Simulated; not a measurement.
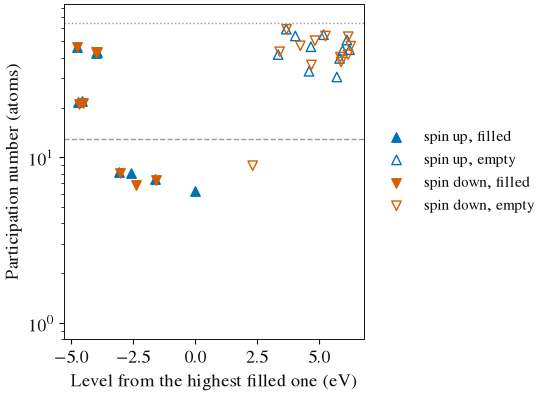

Levels near the gap of a 65-atom cell against the number of atoms over which each spreads (dotted: all atoms; dashed: a fifth of them). Host BN with interstitial Ag.

Structure: B32N32Ag (defect cell), 65 atoms in the cell; a = 7.21 Å, b = 7.21 Å, c = 7.21 Å, α = 90.00°, β = 90.00°, γ = 90.00°.

DFT, HSE06, PAW, plane waves, one k point, (0.25, 0.25, 0.25), Fermi-Dirac smearing of 0.01 eV.

> Which of these levels are localised (under the dashed line)?

8 of the 40 levels shown spread over less than a fifth of the cell; the most localised are −3.05 eV (spin down, filled, over about 8 atoms, mostly N), −2.58 eV (spin up, filled, over about 8 atoms, mostly N), −2.37 eV (spin down, filled, over about 7 atoms, mostly N), −1.63 eV (spin up, filled, over about 7 atoms, mostly N), −1.57 eV (spin down, filled, over about 7 atoms, mostly N) and 0.00 eV (spin up, filled, over about 6 atoms, mostly B).

> What is the spin state?

The cell's moment is 1.0 μB.

One k point in a finite cell, so levels carry errors of tenths of an eV.

Timing: the HSE06 single point behind this (65 atoms in its input) took 21 s of wall time on one NVIDIA H100 GPU, with 4 threads of AMD EPYC 7R13. The host was shared with other jobs. The program was a development build.
